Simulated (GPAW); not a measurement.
# Charge redistribution in Ca₃SnO

Ca₃SnO in the cubic space group Pm3̄m, with a = 4.852 Å. Plotted is the density by PBE in GPAW (a 550 eV cutoff and 5 × 5 × 5 k-points) minus the superposed densities of free spherical atoms, in a plane that holds the shortest Ca–O distance. The cell and the atoms were relaxed with PBE first. Green marks more electrons than in the free atoms, pink fewer; grey discs hide the 0.65 Å about each nucleus in or near the plane.

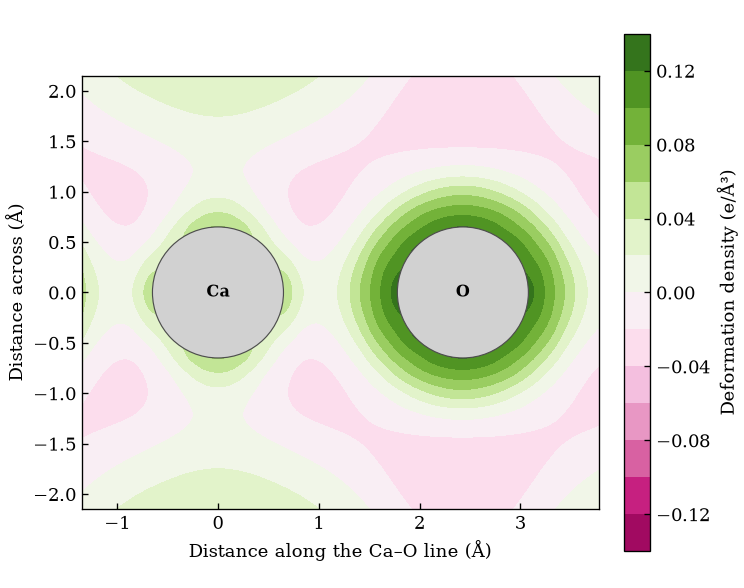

Ca and O are 2.43 Å apart. Halfway between them the deformation density is 0.021 e/Å³. With so little density gathered halfway the bonding is mostly ionic. Counted over the region closer to an atom than to any other, the charges are O −0.40 e, Sn −0.32 e and Ca +0.24 e (positive where electrons were lost). Charges counted in this way are much smaller than oxidation numbers.

Unless a measurement is named, the values are calculated.

Measured cost: 10 s on 4 MPI ranks of Intel Xeon at 2.60GHz (Ice Lake), shared host (GPAW, SCF and density, PBE, Ca3SnO, 5 atoms, k-mesh 5×5×5, cutoff 550 eV).
